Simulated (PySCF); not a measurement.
# Excited-state calculation of C2H7B2N

The run: excited-state calculation of C2H7B2N. Method and program: TDDFT PBE0/def2-SVPD, vertical, gas phase, core orbitals frozen in the response (PySCF 2.14.0).

The geometry comes from this level: GFN2-xTB.

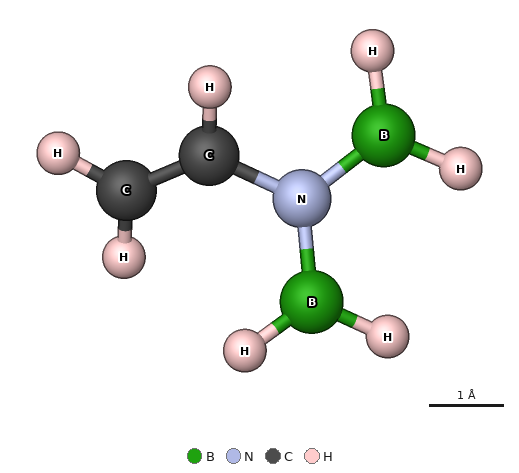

*The input geometry (ball-and-stick view, seen on its broad side).*

Bond lengths as drawn: B–H 1.17 Å, B–N 1.42 Å, C–C 1.32 Å, C–H 1.08 Å and C–N 1.41 Å.

### Input
```
{"job": {"kind": "uv", "xc": "PBE0", "basis": "def2-SVPD", "nstates": 6, "ntriplets": 2}, "charge": 0, "multiplicity": 1}
B      0.538276     1.710677     0.411699
N      0.360684     0.330058     0.141279
B      1.419337    -0.497806    -0.316199
C     -0.904545    -0.232882     0.415036
C     -1.475645    -1.196293    -0.288724
H     -0.334130     2.321031     0.901749
H      1.552529     2.219667     0.138521
H      2.427484    -0.001285    -0.633245
H      1.286414    -1.660755    -0.332617
H     -1.425318     0.218945     1.249911
H     -0.994959    -1.641343    -1.142464
H     -2.448929    -1.570698    -0.026841
```

The first line tells a small driver script what to run in PySCF; the rest is the geometry in Å.

Launched with:
```bash
OMP_NUM_THREADS=1 python <driver script> task.json out
```

### What the program printed
```
coarse grid: 9752 points
cycle   1  E = -184.4648585531  dE =  3.855e-01  |g| = 2.896e-01  |ddm| = 5.245e+00
cycle   2  E = -184.4642259485  dE =  6.326e-04  |g| = 3.067e-01  |ddm| = 1.216e+00
cycle   3  E = -184.4873621195  dE = -2.314e-02  |g| = 6.250e-02  |ddm| = 4.421e-01
cycle   4  E = -184.4882788226  dE = -9.167e-04  |g| = 2.485e-02  |ddm| = 1.091e-01
cycle   5  E = -184.4884273945  dE = -1.486e-04  |g| = 9.731e-03  |ddm| = 4.358e-02
cycle   6  E = -184.4884486018  dE = -2.121e-05  |g| = 1.733e-03  |ddm| = 1.311e-02
cycle   7  E = -184.4884492373  dE = -6.356e-07  |g| = 4.928e-04  |ddm| = 2.890e-03
final grid: 93432 points
cycle   8  E = -184.5145569666  dE = -3.684e-05  |g| = 6.479e-03  |ddm| = 1.589e-01
cycle   9  E = -184.5145512440  dE =  5.723e-06  |g| = 8.330e-03  |ddm| = 2.308e-02
cycle  10  E = -184.5145681118  dE = -1.687e-05  |g| = 1.358e-03  |ddm| = 1.061e-02
cycle  11  E = -184.5145685258  dE = -4.140e-07  |g| = 2.967e-04  |ddm| = 1.835e-03
cycle  12  E = -184.5145685474  dE = -2.159e-08  |g| = 1.025e-04  |ddm| = 6.228e-04
cycle  13  E = -184.5145685501  dE = -2.728e-09  |g| = 3.039e-05  |ddm| = 2.133e-04
cycle  14  E = -184.5145685503  dE = -2.271e-10  |g| = 5.542e-06  |ddm| = 5.632e-05
```

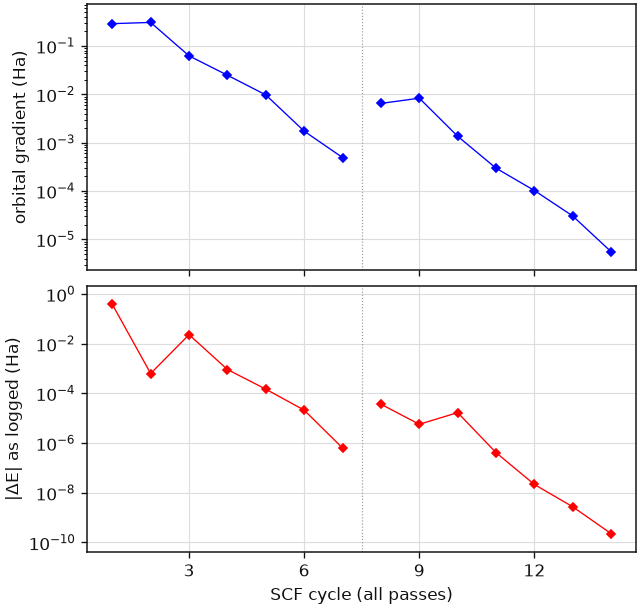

*Convergence of the self-consistent field: orbital gradient and size of the energy change against the SCF cycle. The dotted line marks the change from a coarse to the final integration grid.*

The first 7 cycles use a coarse grid, the final grid takes over at cycle 8, and the field converges after 14 cycles in all.

```
converged SCF energy = -184.5145685503

Static polarisability (au): isotropic 60.975, principal 43.126 62.521 77.279

Singlet excitations
state   eV       nm        f      main configurations
  1   4.9444    250.8   0.03499   H->L 0.99
  2   6.0594    204.6   0.00349   H-1->L 0.95
  3   6.1518    201.5   0.23476   H->L+1 0.91
  4   6.5027    190.7   0.00684   H-2->L 0.84, H-1->L+1 0.10
  5   7.0959    174.7   0.02081   H->L+2 0.80, H->L+3 0.09
  6   7.2905    170.1   0.04130   H-3->L 0.47, H-1->L+1 0.34, H-2->L 0.10

Triplet excitations (Tamm-Dancoff, eV): 4.1314 4.4665
```

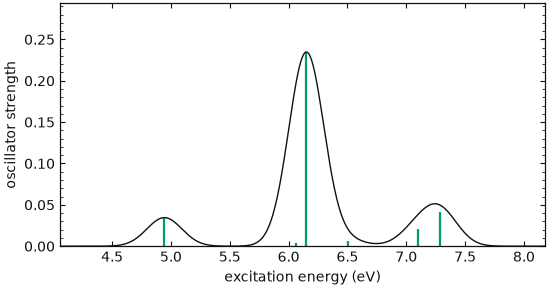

*Computed excitations as sticks (degenerate states added up, dark ones marked on the axis), with a Gaussian envelope of 0.35 eV full width at half maximum, scaled to the tallest.*

Of the 6 states the lowest lies at 4.94 eV (f = 0.035); the strongest line is at 6.15 eV, or 202 nm (f = 0.235).

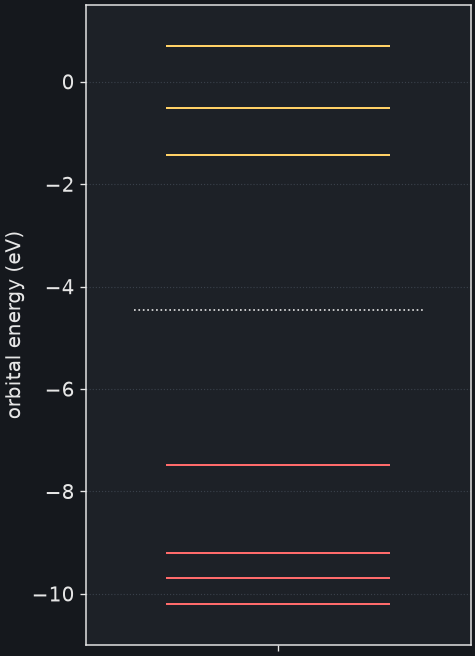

*Orbital energies near the frontier; the dotted line parts filled from empty levels, and levels within 0.02 eV of each other stand side by side.*

Highest filled −7.48 eV, lowest empty −1.43 eV, 6.05 eV apart.

### Key numbers

```json
{"quantity": "outcome", "value": "converged"}
{"quantity": "total energy", "value": "−184.514569 hartree"}
{"quantity": "HOMO", "value": "−7.48 eV"}
{"quantity": "LUMO", "value": "−1.43 eV"}
{"quantity": "dipole moment", "value": "0.96 D"}
{"quantity": "mean polarisability", "value": "60.98 a.u."}
{"quantity": "lowest singlet excitation", "value": "4.94 eV"}
{"quantity": "hardware", "value": "1 CPU thread, shared host"}
{"quantity": "wall time", "value": "11 s"}
{"quantity": "peak memory", "value": "0.65 GiB"}
```

Hardware: one thread of Arm Neoverse V1. The machine was shared with other jobs.
